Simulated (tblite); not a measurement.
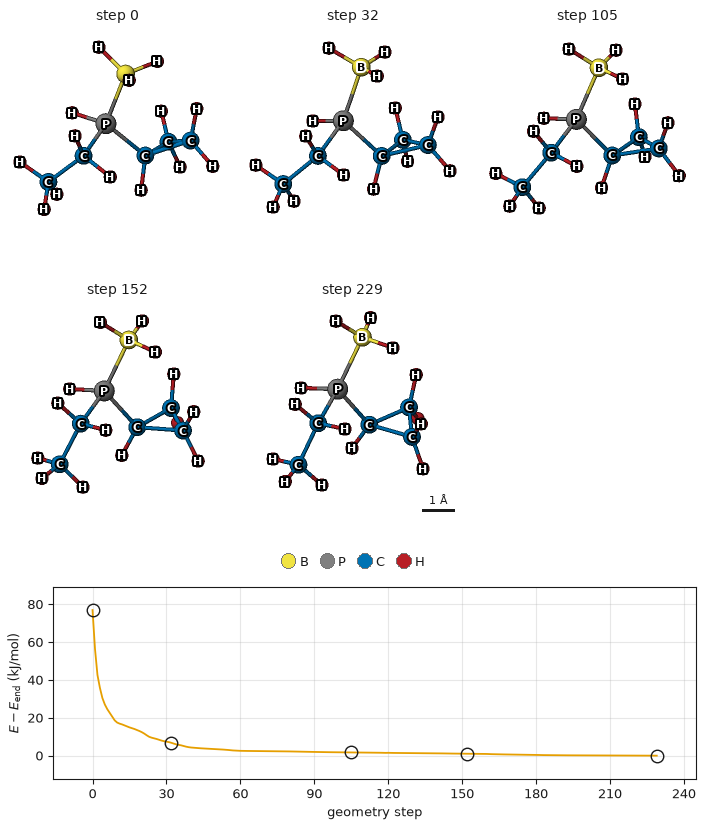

Frames of a relaxation of C$_{5}$H$_{14}$BP, marked on the history of the run. The picture is a ball-and-stick view, seen at a tilt.

All numbers below come from GFN2-xTB geometry optimisation, gas phase (tblite 0.8.0). 

What happens along the run?

Answer. The atom that moves furthest after the best rigid fit is an H atom (1.52 Å). By element the largest moves are H 1.52 Å, C 0.84 Å, B 0.42 Å, P 0.29 Å. Among the contacts that change: B–P 1.868 → 1.912 Å, C–H 1.118 → 1.080 Å, C–C 1.486 → 1.523 Å, C–P 1.788 → 1.824 Å. Among the angles between lasting bonds that change: C–P–H 113.7° → 98.7°, B–P–H 107.6° → 119.1°, B–P–C 106.4° → 114.6°. Groups turn about C–P by about 50°, B–P by about 45°, C–P by about 35°. The energy falls by 76.9 kJ/mol in 229 geometry steps. From step 0 to 32: an H atom moves most (0.50 Å), energy −70.1 kJ/mol. From step 32 to 105: an H atom moves most (0.46 Å), energy −5.07 kJ/mol. From step 105 to 152: an H atom moves most (0.62 Å), energy −0.67 kJ/mol. From step 152 to 229: an H atom moves most (0.48 Å), energy −1.06 kJ/mol.

```tsv
step	E − E(0), kJ/mol
0	0.00
1	-20.53
2	-34.27
3	-41.12
4	-46.47
5	-49.92
6	-52.40
7	-54.39
8	-56.47
9	-58.30
10	-59.45
22	-66.18
33	-70.59
45	-73.12
56	-74.06
68	-74.51
79	-74.69
91	-75.01
102	-75.17
114	-75.37
125	-75.55
137	-75.67
148	-75.86
160	-76.04
171	-76.33
183	-76.64
194	-76.77
206	-76.85
217	-76.90
229	-76.95
```

The GFN2-xTB geometry optimisation behind this (21 atoms in its input) took 1.3 s of wall time on one thread of Arm Neoverse V2, with a peak memory of 0.18 GiB. The host was shared, so the time is rough.
